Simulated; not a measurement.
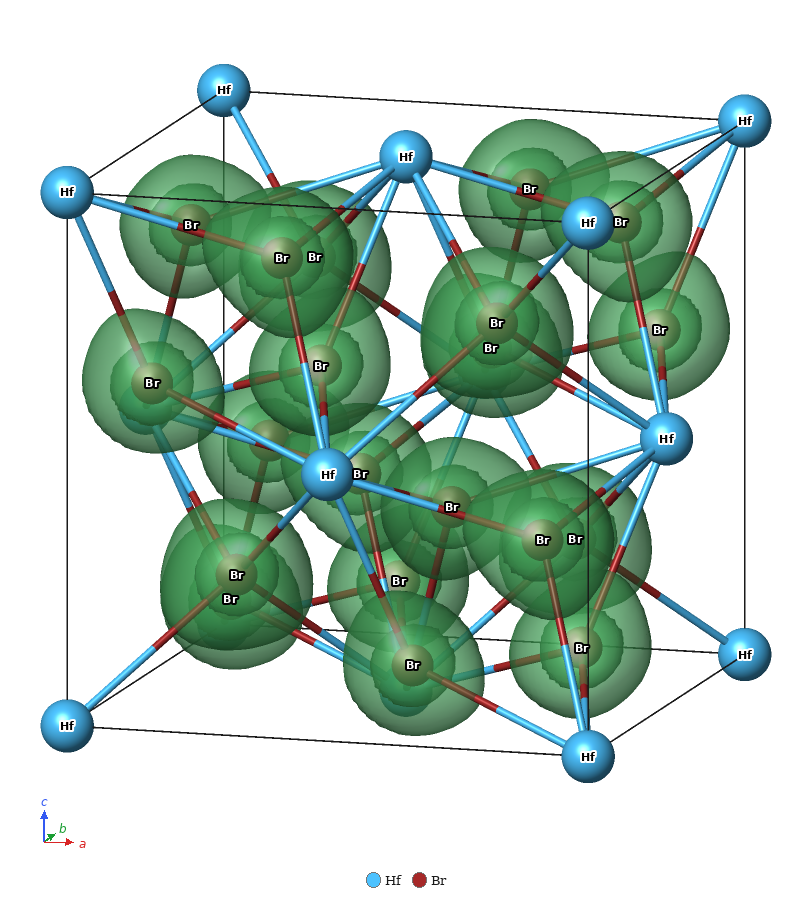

Figure. HfBr5. Isosurface of the electron localisation function at 0.75 (green), seen slightly off an axis. Only the valence region is drawn (cores and ρ < 0.01 e/Å³ removed). Sticks mark near contacts.

Space group F-43m; a structure generated by program, which may or may not match a known phase; computed without spin polarisation.

Theory: DFT PBE, scalar-relativistic, plane waves, PAW.

Core electrons are frozen (PAW), and the valence fields are smoothed inside the atomic spheres.

```
CELL_PARAMETERS angstrom
8.53960 0.00000 0.00000
0.00000 0.00000 -8.53960
0.00000 8.53960 0.00000
ATOMIC_POSITIONS crystal
Hf 0.50000 0.50000 0.00000
Hf 0.00000 0.50000 0.50000
Hf 0.00000 0.00000 0.00000
Hf 0.50000 0.00000 0.50000
Br 0.12539 0.62539 0.12539
Br 0.62539 0.62539 0.62539
Br 0.62539 0.12539 0.12539
Br 0.12539 0.12539 0.62539
Br 0.12539 0.87461 0.37461
Br 0.62539 0.87461 0.87461
Br 0.62539 0.37461 0.37461
Br 0.12539 0.37461 0.87461
Br 0.37461 0.87461 0.12539
Br 0.87461 0.87461 0.62539
Br 0.87461 0.37461 0.12539
Br 0.37461 0.37461 0.62539
Br 0.37461 0.62539 0.37461
Br 0.87461 0.62539 0.87461
Br 0.87461 0.12539 0.37461
Br 0.37461 0.12539 0.87461
Br 0.75000 0.75000 0.25000
Br 0.25000 0.75000 0.75000
Br 0.25000 0.25000 0.25000
Br 0.75000 0.25000 0.75000
```

Describe the localisation domains.

Answer. The ELF exceeds this value in 20 regions wrapped around Br (the valence shell of each), counted in one cell of 24 atoms. Any copies at cell faces, edges or corners count once.

Values along some short contacts:
Hf–Br (3.54 Å): the ELF is about 0.25 at the midpoint and 0.10 at its lowest between the atoms: no localised pair shows between them. Hf–Br (3.70 Å): the ELF is about 0.25 at the midpoint and 0.05 at its lowest between the atoms; no localised pair shows between them.

Run time: the PBE cell relaxation behind this (6 atoms in its input) needed 93 s of wall time on one thread of Intel Xeon at 2.5 GHz (Skylake/Cascade Lake), with a peak memory of 0.49 GiB. Command: `dft run input.yaml --threads 1 --pin off --max-ram 2560MiB --backend cpu --events-out ev --progress --plain --runs-dir out`. The host was shared, so the time is rough. The program was a development build.
